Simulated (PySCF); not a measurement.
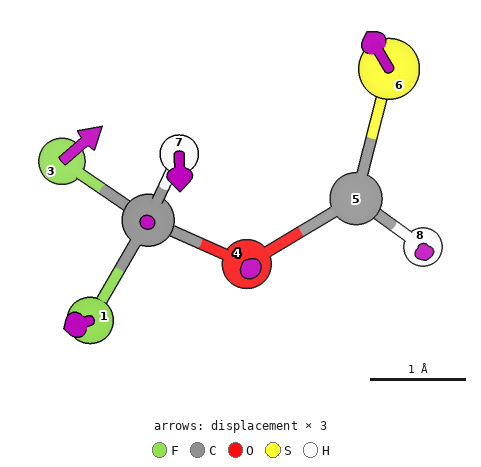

A relaxation of C₂H₂F₂OS. The starting structure is drawn; purple arrows show the displacements, 3 times their true length. The two geometries are superimposed by the best rigid fit.

Style: ball-and-stick. Shown at a tilt.

The start comes from GFN2-xTB.

The calculation used PBE0-D3(BJ)/def2-SVP geometry optimisation, gas phase (PySCF). 

What happened in the run?

The energy falls by 4.33 kJ/mol in 9 geometry steps. Largest force component: 1.2 eV/Å at the start, 0.0084 eV/Å at the end. The largest move after the best rigid fit is that of the S atom, 0.26 Å. By element the largest moves are S 0.26 Å, F 0.19 Å, H 0.19 Å, O 0.10 Å, C 0.05 Å. Near-neighbour distances that change, for instance: C–O 1.375 → 1.392 Å, C–H 1.086 → 1.100 Å, C–F 1.343 → 1.331 Å, C–S 1.608 → 1.616 Å. Among the angles between lasting bonds that change: F–C–O 108.1° → 105.9°. The run took roughly 29 core-seconds on a shared host.
